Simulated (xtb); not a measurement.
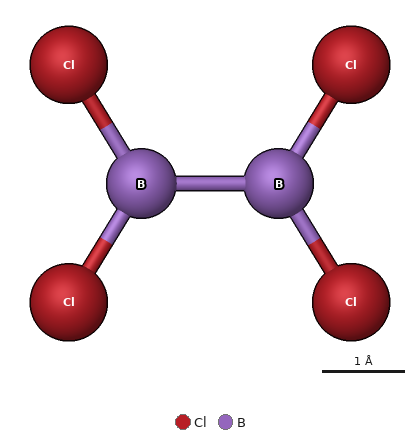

*The input geometry (ball-and-stick view, seen on its broad side).*

Bond lengths as drawn: B–B 1.71 Å and B–Cl 1.72 Å.

## B₂Cl₄: frequency calculation

The run: frequency calculation of B₂Cl₄ (13701-67-2), SMILES ClB(Cl)B(Cl)Cl. Method and program: GFN2-xTB (xtb 6.7.1 later snapshot).

The geometry was optimised with GFN2-xTB.

The program's output:
```
* xtb version 6.7.1
   ID    Z sym.   atoms
    1   17 cl     1, 3, 5, 6
    2    5 b      2, 4

           -------------------------------------------------
          |                Calculation Setup                |
           -------------------------------------------------

          program call               : xtb --hess -I detailed.inp -P 1 -- coord
          coordinate file            : coord
          omp threads                :                     1

           -------------------------------------------------
          |                 G F N 2 - x T B                 |
           -------------------------------------------------

      * Hamiltonian:
        H0-scaling (s, p, d)           1.850000    2.230000    2.230000
        zeta-weighting                 0.500000
      * Dispersion:
        s8                             2.700000
        a1                             0.520000
        a2                             5.000000
        s9                             5.000000
      * Repulsion:
        kExp                           1.500000    1.000000
        rExp                           1.000000
      * Coulomb:
        alpha                          2.000000
        third order                    shell-resolved
        anisotropic                    true
        a3                             3.000000
        a5                             4.000000
        cn-shift                       1.200000
        cn-exp                         4.000000
        max-rad                        5.000000

          ...................................................
          :                      SETUP                      :
          :.................................................:
          :  # basis functions                  48          :
          :  # atomic orbitals                  44          :
          :  # shells                           16          :
          :  # electrons                        34          :
          :  max. iterations                   250          :
          :  Hamiltonian                  GFN2-xTB          :
          :  restarted?                      false          :
          :  GBSA solvation                  false          :
          :  PC potential                    false          :
          :  electronic temp.          300.0000000     K    :
          :  accuracy                    1.0000000          :
          :  -> integral cutoff          0.2500000E+02      :
          :  -> integral neglect         0.1000000E-07      :
          :  -> SCF convergence          0.1000000E-05 Eh   :
          :  -> wf. convergence          0.1000000E-03 e    :
          :  Broyden damping             0.4000000          :
          :  net charge                          0          :
          :  unpaired electrons                  0          :
          ...................................................

 iter      E             dE          RMSdq      gap      omega  full diag
   1    -20.6104337 -0.206104E+02  0.112E+01    2.57       0.0  T
   2    -20.7245452 -0.114112E+00  0.778E+00    1.72       1.0  T
   3    -20.7560445 -0.314993E-01  0.414E+00    2.50       1.0  T
   4    -20.7972501 -0.412056E-01  0.117E+00    2.18       1.0  T
   5    -20.8043566 -0.710653E-02  0.432E-01    2.29       1.0  T
   6    -20.8040107  0.345959E-03  0.285E-01    2.34       1.0  T
   7    -20.8041274 -0.116687E-03  0.249E-01    2.28       1.0  T
   8    -20.8045238 -0.396433E-03  0.183E-02    2.30       2.2  T
   9    -20.8045240 -0.173163E-06  0.335E-03    2.30      12.2  T
  10    -20.8045240 -0.655619E-07  0.147E-03    2.30      27.7  T
  11    -20.8045241 -0.351635E-08  0.103E-03    2.30      39.5  T
  12    -20.8045241 -0.123484E-08  0.201E-04    2.30     203.6  T
  13    -20.8045241 -0.430909E-10  0.129E-04    2.30     316.5  T

   *** convergence criteria satisfied after 13 iterations ***

         #    Occupation            Energy/Eh            Energy/eV
      -------------------------------------------------------------
         1        2.0000           -1.0730504             -29.1992
       ...           ...                  ...                  ...
        11        2.0000           -0.4850987             -13.2002
        12        2.0000           -0.4626832             -12.5902
        13        2.0000           -0.4561171             -12.4116
        14        2.0000           -0.4552836             -12.3889
        15        2.0000           -0.4463654             -12.1462
        16        2.0000           -0.4433550             -12.0643
        17        2.0000           -0.4214611             -11.4685 (HOMO)
        18                         -0.3367614              -9.1637 (LUMO)
        19                         -0.2286175              -6.2210
        20                         -0.0830713              -2.2605
        21                         -0.0804891              -2.1902
        22                         -0.0754194              -2.0523
       ...                                ...                  ...
        44                          0.4446498              12.0995
      -------------------------------------------------------------
                  HL-Gap            0.0846997 Eh            2.3048 eV
             Fermi-level           -0.3791112 Eh          -10.3161 eV

 SCC (total)                   0 d,  0 h,  0 min,  0.008 sec
 SCC setup                      ...        0 min,  0.000 sec (  0.800%)
 Dispersion                     ...        0 min,  0.000 sec (  0.278%)
 classical contributions        ...        0 min,  0.000 sec (  0.064%)
 integral evaluation            ...        0 min,  0.001 sec ( 14.340%)
 iterations                     ...        0 min,  0.005 sec ( 60.188%)
 molecular gradient             ...        0 min,  0.002 sec ( 23.351%)
 printout                       ...        0 min,  0.000 sec (  0.837%)

         :::::::::::::::::::::::::::::::::::::::::::::::::::::
         ::                     SUMMARY                     ::
         :::::::::::::::::::::::::::::::::::::::::::::::::::::
         :: total energy             -20.771322023518 Eh    ::
         :: gradient norm              0.000042990763 Eh/a0 ::
         :: HOMO-LUMO gap              2.304796646166 eV    ::
         ::.................................................::
         :: SCC energy               -20.804520117581 Eh    ::
         :: -> isotropic ES            0.058750143368 Eh    ::
         :: -> anisotropic ES          0.001546528299 Eh    ::
         :: -> anisotropic XC         -0.003670278644 Eh    ::
         :: -> dispersion             -0.006240537535 Eh    ::
         :: repulsion energy           0.033198094062 Eh    ::
         :: add. restraining           0.000000000000 Eh    ::
         :: total charge              -0.000000000000 e     ::
         :::::::::::::::::::::::::::::::::::::::::::::::::::::

           -------------------------------------------------
          |                Numerical Hessian                |
           -------------------------------------------------
step length          :   0.01000
SCC accuracy         :   0.30000
Hessian scale factor :   1.00000
frozen atoms in %    :   0.00000    0
RMS gradient         :   0.00004
estimated CPU  time      0.00 min

writing file <hessian>, containing the non-mass-weighted Hessian matrix in atomic units (Eₕ/Bohr²).

 projected vibrational frequencies (cm⁻¹)
eigval :       -0.00    -0.00     0.00     0.00     0.00     0.00
eigval :       -9.43    78.27   174.25   188.39   241.98   278.44
eigval :      370.83   485.71   698.24   723.29   751.42   897.13
           -------------------------------------------------
          |                Property Printout                |
           -------------------------------------------------

    * Orbital Energies and Occupations

         #    Occupation            Energy/Eh            Energy/eV
      -------------------------------------------------------------
         1        2.0000           -1.0730503             -29.1992
       ...           ...                  ...                  ...
         5        2.0000           -0.5779922             -15.7280
         6        2.0000           -0.5436257             -14.7928
         7        2.0000           -0.5187985             -14.1172
         8        2.0000           -0.5150105             -14.0142
         9        2.0000           -0.5028750             -13.6839
        10        2.0000           -0.4987172             -13.5708
        11        2.0000           -0.4850987             -13.2002
        12        2.0000           -0.4626830             -12.5902
        13        2.0000           -0.4561170             -12.4116
        14        2.0000           -0.4552834             -12.3889
        15        2.0000           -0.4463652             -12.1462
        16        2.0000           -0.4433549             -12.0643
        17        2.0000           -0.4214612             -11.4685 (HOMO)
        18                         -0.3367615              -9.1637 (LUMO)
        19                         -0.2286177              -6.2210
        20                         -0.0830714              -2.2605
        21                         -0.0804891              -2.1902
        22                         -0.0754195              -2.0523
        23                         -0.0497985              -1.3551
        24                         -0.0242658              -0.6603
        25                         -0.0079974              -0.2176
        26                         -0.0079401              -0.2161
        27                         -0.0068045              -0.1852
        28                         -0.0067484              -0.1836
       ...                                ...                  ...
        44                          0.4446497              12.0995
      -------------------------------------------------------------
                  HL-Gap            0.0846996 Eh            2.3048 eV
             Fermi-level           -0.3791113 Eh          -10.3161 eV

     #   Z          covCN         q      C6AA      α(0)
     1  17          0.946    -0.162   104.219    15.618
     2   5          2.594     0.324    17.235     7.055
     3  17          0.946    -0.162   104.221    15.618
     4   5          2.594     0.324    17.235     7.055
     5  17          0.946    -0.162   104.221    15.618
     6  17          0.946    -0.162   104.219    15.618

 Mol. C6AA /au·bohr⁶  :       2411.498288
 Mol. C8AA /au·bohr⁸  :      99846.012447
 Mol. α(0) /au        :         76.582735

Wiberg/Mayer (AO) data.
largest (>0.10) Wiberg bond orders for each atom

 ---------------------------------------------------------------------------
     #   Z sym  total        # sym  WBO       # sym  WBO       # sym  WBO
 ---------------------------------------------------------------------------
     1  17      1.303 --     2      1.176
     2   5      3.377 --     1      1.176     3      1.176     4      0.987
     3  17      1.303 --     2      1.176
     4   5      3.377 --     6      1.176     5      1.175     2      0.987
     5  17      1.303 --     4      1.175
     6  17      1.303 --     4      1.176
 ---------------------------------------------------------------------------

Topologies differ in total number of bonds
Writing topology from bond orders to xtbtopo.mol

molecular dipole:
                 x           y           z       tot (Debye)
 q only:       -0.000       0.000      -0.000
   full:       -0.000       0.000      -0.000       0.001
molecular quadrupole (traceless):
                xx          xy          yy          xz          yz          zz
 q only:       -1.788      -1.257      -0.101      -1.352       3.691       1.889
  q+dip:       -3.769      -0.947       1.260      -2.463       3.229       2.509
   full:       -3.477      -1.558       0.570      -2.428       4.810       2.907

           -------------------------------------------------
          |               Frequency Printout                |
Molecule has the following symmetry elements: (i) 3*(C2) 3*(sigma)
It seems to be the D2h point group
           -------------------------------------------------
 projected vibrational frequencies (cm⁻¹)
eigval :       -0.00    -0.00     0.00     0.00     0.00     0.00
eigval :       -9.43    78.27   174.25   188.39   241.98   278.44
eigval :      370.83   485.71   698.24   723.29   751.42   897.13
 reduced masses (amu)
    1:     30.75    2:     30.52    3:     28.96    4:     31.56    5:     29.26    6:     30.63
    7:     35.45    8:     32.11    9:     35.03   10:     11.91   11:     30.75   12:     27.44
   13:     31.85   14:     11.08   15:     13.20   16:     12.34   17:     11.51   18:     11.24
 IR intensities (km·mol⁻¹)
    1:      0.00    2:      0.00    3:      0.00    4:      0.00    5:      0.00    6:      0.00
    7:      0.00    8:      0.55    9:      0.00   10:      7.56   11:      0.00   12:      9.75
   13:      0.00   14:      0.00   15:      6.51   16:    115.34   17:      0.00   18:      0.00
 Raman intensities (Ä⁴*amu⁻¹)
    1:      0.00    2:      0.00    3:      0.00    4:      0.00    5:      0.00    6:      0.00
    7:      0.00    8:      0.00    9:      0.00   10:      0.00   11:      0.00   12:      0.00
   13:      0.00   14:      0.00   15:      0.00   16:      0.00   17:      0.00   18:      0.00
 output can be read by thermo (or use thermo option).
 writing <g98.out> molden fake output.
 recommended (thermochemical) frequency scaling factor: 1.0
           -------------------------------------------------
          |             Thermodynamic Functions             |
           -------------------------------------------------

d2h symmetry found (for desy threshold:  0.10E+00) used in thermo
 inverting freq            1   9.4274506230612669

          ...................................................
          :                      SETUP                      :
          :.................................................:
          :  # frequencies                          12      :
          :  # imaginary freq.                       0      :
          :  linear?                             false      :
          :  only rotor calc.                    false      :
          :  symmetry                              d2h      :
          :  rotational number                       4      :
          :  scaling factor                  1.0000000      :
          :  rotor cutoff                   50.0000000 cm⁻¹ :
          :  imag. cutoff                  -20.0000000 cm⁻¹ :
          :.................................................:

    mode    ω/cm⁻¹     T·S(HO)/kcal·mol⁻¹    T·S(FR)/kcal·mol⁻¹   T·S(vib)
   ------------------------------------------------------------------------
       1      9.43    -2.42342 (  0.13%)    -1.54975 ( 99.87%)    -1.55086
       2     78.27    -1.17284 ( 85.73%)    -0.92366 ( 14.27%)    -1.13727
       3    174.25    -0.71234 ( 99.33%)    -0.68665 (  0.67%)    -0.71216
       4    188.39    -0.66893 ( 99.51%)    -0.66353 (  0.49%)    -0.66890
       5    241.98    -0.53318 ( 99.82%)    -0.58939 (  0.18%)    -0.53329
       6    278.44    -0.46011 ( 99.90%)    -0.54781 (  0.10%)    -0.46020
   ------------------------------------------------------------------------

   temp. (K)  partition function   enthalpy   heat capacity  entropy
                                   cal/mol     cal/K/mol   cal/K/mol   J/K/mol
 298.15  VIB   611.                 2990.644     15.697     19.732
         ROT  0.195E+06              888.727      2.981     27.187
         INT  0.119E+09             3879.371     18.678     46.918
         TR   0.639E+26             1481.212      4.968     41.182
         TOT                        5360.5833    23.6456    88.1004   368.6119

       T/K    H(0)-H(T)+PV         H(T)/Eh          T*S/Eh         G(T)/Eh
   ------------------------------------------------------------------------
    298.15    0.854263E-02    0.196997E-01    0.418593E-01   -0.221596E-01
   ------------------------------------------------------------------------

         :::::::::::::::::::::::::::::::::::::::::::::::::::::
         ::                  THERMODYNAMIC                  ::
         :::::::::::::::::::::::::::::::::::::::::::::::::::::
         :: total free energy         -20.793481667969 Eh   ::
         ::.................................................::
         :: total energy              -20.771322023540 Eh   ::
         :: zero point energy           0.011157044948 Eh   ::
         :: G(RRHO) w/o ZPVE           -0.033316689377 Eh   ::
         :: G(RRHO) contrib.           -0.022159644428 Eh   ::
         :::::::::::::::::::::::::::::::::::::::::::::::::::::
imag cut-off (cm-1) :    5.00
 found            1  significant imaginary frequency
 writing imag mode distorted coords to xtbhess.coord
 for further optimization.

           -------------------------------------------------
          | TOTAL ENERGY              -20.771322023540 Eh   |
          | TOTAL ENTHALPY            -20.751622345302 Eh   |
          | TOTAL FREE ENERGY         -20.793481667969 Eh   |
          | GRADIENT NORM               0.000042960868 Eh/α |
          | HOMO-LUMO GAP               2.304794047657 eV   |
           -------------------------------------------------

------------------------------------------------------------------------
------------------------------------------------------------------------
 total:
 *  cpu-time:     0 d,  0 h,  0 min,  0.264 sec
 * ratio c/w:     1.000 speedup
 SCF:
 *  cpu-time:     0 d,  0 h,  0 min,  0.009 sec
 * ratio c/w:     1.000 speedup
 analytical hessian:
 *  cpu-time:     0 d,  0 h,  0 min,  0.247 sec
 * ratio c/w:     1.000 speedup
```

File vibspectrum:
```
$vibrational spectrum
#  mode     symmetry     wave number   IR intensity    selection rules
#                         cm**(-1)      (km*mol⁻¹)        IR
     1                      -0.00         0.00000          -
     2                      -0.00         0.00000          -
     3                       0.00         0.00000          -
     4                       0.00         0.00000          -
     5                       0.00         0.00000          -
     6                       0.00         0.00000          -
     7        a             -9.43         0.00003         NO
     8        a             78.27         0.55106         YES
     9        a            174.25         0.00000         NO
    10        a            188.39         7.55750         YES
    11        a            241.98         0.00075         NO
    12        a            278.44         9.74762         YES
    13        a            370.83         0.00000         NO
    14        a            485.71         0.00004         NO
    15        a            698.24         6.51023         YES
    16        a            723.29       115.33581         YES
    17        a            751.42         0.00044         NO
    18        a            897.13         0.00007         NO
$end
```

Standard error:
```
normal termination of xtb
```

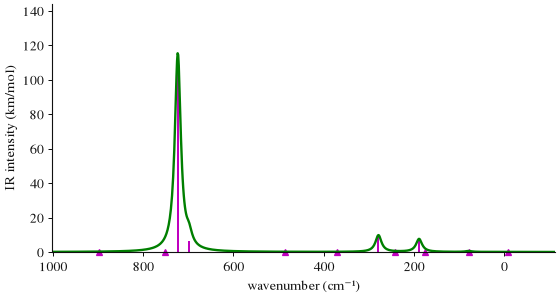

*Harmonic infrared spectrum, unscaled: sticks (degenerate modes added up, dark ones marked on the axis) with a Lorentzian envelope of 16 cm⁻¹ full width, scaled to the tallest stick; imaginary modes are drawn at negative wavenumbers.*

12 modes from 9i to 897 cm⁻¹, 1 imaginary beyond 8i (9i cm⁻¹): not a clean minimum; so soft a mode can be a shallow saddle, an incomplete relaxation or noise of the force constants. The strongest line is at 723 cm⁻¹ (115 km/mol). All modes, in cm⁻¹ (km/mol): 9i (0.0), 78 (0.6), 174 (0.0), 188 (7.6), 242 (0.0), 278 (9.7), 371 (0.0), 486 (0.0), 698 (6.5), 723 (115), 751 (0.0), 897 (0.0).

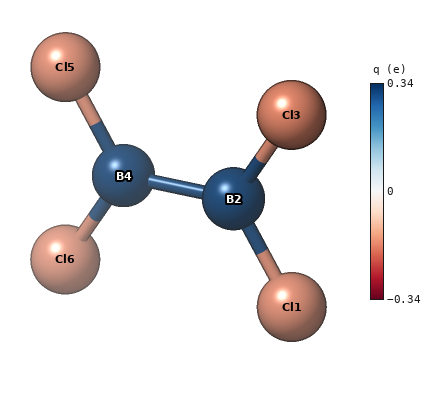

*Mulliken charges, as the colour of each atom (ball-and-stick view, seen at a tilt; atoms are numbered from 1 in the order of the input).*

By element: Cl −0.16 and B +0.32 e.

This output came from the following input.

Input file (coord):
```
$coord
     -3.358156707027     -2.575035303721      0.872184195560  cl
     -0.369687121761     -1.298317436663      0.883295785173  b
      1.837588580847     -2.767371628686      2.762704005158  cl
      0.369422560103      1.298336333924     -0.883390271479  b
      3.360481070161      2.569555097960     -0.878703750690  cl
     -1.839629485062      2.772851834447     -2.756089963722  cl
$end
```

File detailed.inp:
```
$hess
   step=0.01
$end
```

Launch command:
```bash
xtb --hess -I detailed.inp -P 1 -- coord | tee coord.out
```

Key numbers:

- outcome: converged
- electrons treated: 34
- total energy: −20.771322 hartree
- dispersion energy: −0.006241 hartree
- basis functions: 48
- HOMO: −11.47 eV
- LUMO: −9.16 eV
- zero-point energy: 0.011157 hartree
- dipole moment: 0.00 D
- wavenumbers, lowest and highest: 9i and 897 cm⁻¹
- hardware: 1 thread of Arm Neoverse V1, 24 GiB of memory available, shared host
- peak memory: 0.073 GiB

Remarks:

Settings chosen away from the usual ones: method = gfn2-xtb; task = frequencies; x = {"hess_step": 0.01}; geo = {"prev": "A"}.
